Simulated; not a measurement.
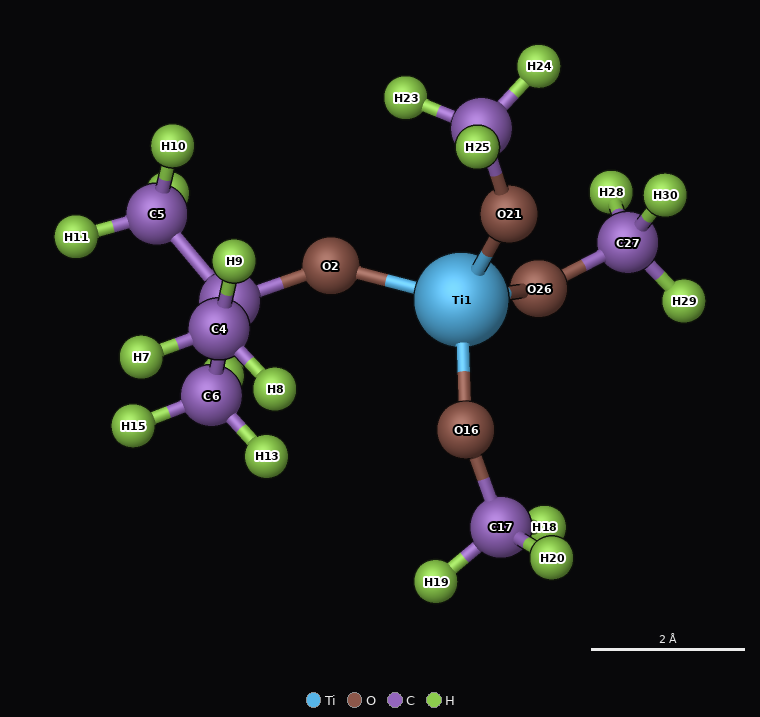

The input geometry of run A (ball-and-stick view, seen at a tilt; atoms are numbered from 1 in the order of the input). Sticks mark near contacts.

## C7H18O4Ti: a changed input and its effect

System: C7H18O4Ti (Ti(OtBu)(OMe)3).
Method of run A: RKS PBE-D4/def2-TZVP.

The geometry comes from this level: PBE-D4/def2-SVP. Text and figures count atoms from 1; the logs count them from 0 in places.

## Input file, run A
```yaml
crystal:
  periodic: [false, false, false]
  atoms:
    - {symbol: Ti, position_ang: [-0.443127, 0.382737, -0.926927]}
    - {symbol: O, position_ang: [-0.384105, -0.238905, 0.765330]}
    - {symbol: C, position_ang: [0.555495, -0.744084, 1.714346]}
    - {symbol: C, position_ang: [1.784438, 0.180063, 1.733925]}
    - {symbol: C, position_ang: [-0.146008, -0.759419, 3.079964]}
    - {symbol: C, position_ang: [0.953158, -2.164335, 1.282087]}
    - {symbol: H, position_ang: [2.545057, -0.176830, 2.457622]}
    - {symbol: H, position_ang: [2.246953, 0.217887, 0.726668]}
    - {symbol: H, position_ang: [1.487945, 1.209264, 2.021843]}
    - {symbol: H, position_ang: [-0.458816, 0.265904, 3.361505]}
    - {symbol: H, position_ang: [0.526640, -1.151059, 3.869676]}
    - {symbol: H, position_ang: [-1.051278, -1.396959, 3.038544]}
    - {symbol: H, position_ang: [1.424444, -2.135246, 0.278928]}
    - {symbol: H, position_ang: [0.057066, -2.814165, 1.227928]}
    - {symbol: H, position_ang: [1.672418, -2.615707, 1.995126]}
    - {symbol: O, position_ang: [1.103246, -0.027408, -1.770629]}
    - {symbol: C, position_ang: [1.626679, -0.807034, -2.805049]}
    - {symbol: H, position_ang: [0.828364, -1.362095, -3.351557]}
    - {symbol: H, position_ang: [2.351305, -1.555501, -2.408360]}
    - {symbol: H, position_ang: [2.170601, -0.172767, -3.542640]}
    - {symbol: O, position_ang: [-0.662123, 2.171139, -0.869013]}
    - {symbol: C, position_ang: [-0.853227, 3.226296, 0.025134]}
    - {symbol: H, position_ang: [-0.980253, 2.863810, 1.072573]}
    - {symbol: H, position_ang: [-1.760710, 3.813483, -0.245352]}
    - {symbol: H, position_ang: [0.014561, 3.925647, 0.006717]}
    - {symbol: O, position_ang: [-1.826946, -0.359005, -1.814165]}
    - {symbol: C, position_ang: [-2.951572, -0.013849, -2.567589]}
    - {symbol: H, position_ang: [-3.879736, -0.418632, -2.101985]}
    - {symbol: H, position_ang: [-2.883408, -0.435210, -3.596948]}
    - {symbol: H, position_ang: [-3.067080, 1.091959, -2.657731]}
basis:
  gaussian: {orbitals: def2-TZVP, initial_orbitals: start.molden}
hamiltonian: {xc: pbe, dispersion: d4}
scf: {omitted_lower_state_checks: [starts]}
output: {orbitals: {seedname: orbitals}}
```

Launched with:
```bash
dft run in.yaml --threads 4 --pin off --events-out ev --progress --plain --max-ram 6963MiB
```

Hardware: 4 threads of Arm Neoverse V2, 23 GiB of memory available, shared host.

## Output (run A)
```
Functional definition: PBE
  parameter kappa = 0.804
  parameter beta = 0.06672455060314922
  exchange = pbe_x(kappa = kappa, mu = beta*pi^2/3)
  correlation = pbe_c(beta = beta)
these checks for a lower state are left out or cut short: starts
3069 factors; their error is unknown
mean field evaluation 1: about -38842.8772 eV, gradient 1.6e1 eV
mean field evaluation 2: about -38843.2578 eV, gradient 4.1e-1 eV
mean field evaluation 4: about -38843.1728 eV, gradient 1.6e-3 eV
mean field -38843.17275701 eV, -1427.4602699720 hartree, gradient 2.1e-5 eV, S^2 0.000000; 0 other end points of the search recorded, 0 dependent functions left out
reference -38843.17283515 eV, -1427.4602728436 hartree; 57, 57 occupied and 437, 437 virtual orbitals, 3069 factors
Total energy: -38843.95231314 eV, -1427.4889181315 hartree
Checks for a lower state left out: starts
```

The input of run B differs as follows (lines with − go, lines with + come):
```diff
-hamiltonian: {xc: pbe, dispersion: d4}
+hamiltonian: {xc: pbe0, dispersion: d4}
```

Predict how the results change.

The total energies belong to different models, so their difference says nothing on which is more stable or more accurate. The HOMO goes from −6.13 to −7.64 eV. The LUMO goes from −1.68 to −0.74 eV. On the same kind of shared host run B took about 2.4 times as long.

## Output (run B)
```
Functional definition: PBE0
  parameter a = 0.25
  parameter kappa = 0.804
  parameter beta = 0.06672455060314922
  exchange = (1 - a)*pbe_x(kappa = kappa, mu = beta*pi^2/3) + a*exact_x
  correlation = pbe_c(beta = beta)
these checks for a lower state are left out or cut short: starts
3122 factors; their error is unknown
mean field evaluation 1: about -38835.8767 eV, gradient 2.2e2 eV
mean field evaluation 2: about -38843.9126 eV, gradient 8.1e0 eV
mean field evaluation 4: about -38844.2128 eV, gradient 8.0e-1 eV
mean field evaluation 8: about -38844.2139 eV, gradient 1.9e-5 eV
mean field -38844.21392487 eV, -1427.4985321850 hartree, gradient 1.9e-5 eV, S^2 0.000000; 0 other end points of the search recorded, 0 dependent functions left out
reference -38844.21398106 eV, -1427.4985342502 hartree; 57, 57 occupied and 437, 437 virtual orbitals, 3122 factors
Total energy: -38844.89089844 eV, -1427.5234105049 hartree
Checks for a lower state left out: starts
```

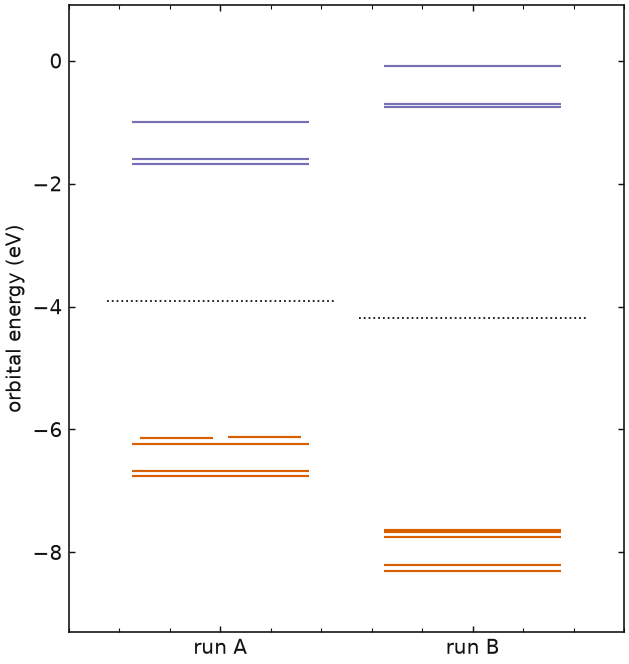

The five highest filled and three lowest empty orbital energies of the two runs; the dotted lines part filled from empty levels. The HOMO–LUMO gap is 4.45 eV in run A and 6.90 eV in run B.

## The two runs side by side

| quantity | run A | run B |
| --- | --- | --- |
| outcome | converged | converged |
| total energy (hartree) | −1427.488918 | −1427.523411 |
| HOMO (eV) | −6.13 | −7.64 |
| LUMO (eV) | −1.68 | −0.74 |
| basis functions | 494 | 494 |
| wall time (shared host) | 12 s | 29 s |
